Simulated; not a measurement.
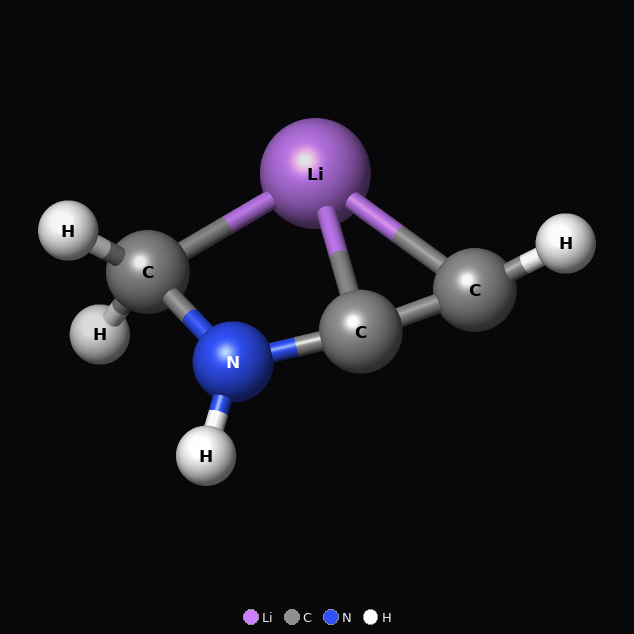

Computed geometry: PBE0-D4/def2-TZVP optimisation. No frequency run is at hand to confirm it as a minimum. Method: RKS PBE0-D4/def2-TZVPP.

Q: What is the dispersion correction?

A: −12.5 kJ/mol.

Q: What is the HOMO energy (Kohn–Sham orbital)?

A: −5.35 eV.

Q: Estimate the HOMO–LUMO gap.

A: 4.70 eV.

Run time: the PBE0-D4/def2-TZVPP run behind this (9 atoms in its input) took 2.9 s on 2 threads of Arm Neoverse V2. The host was shared, so the time is rough. The program was a development build.
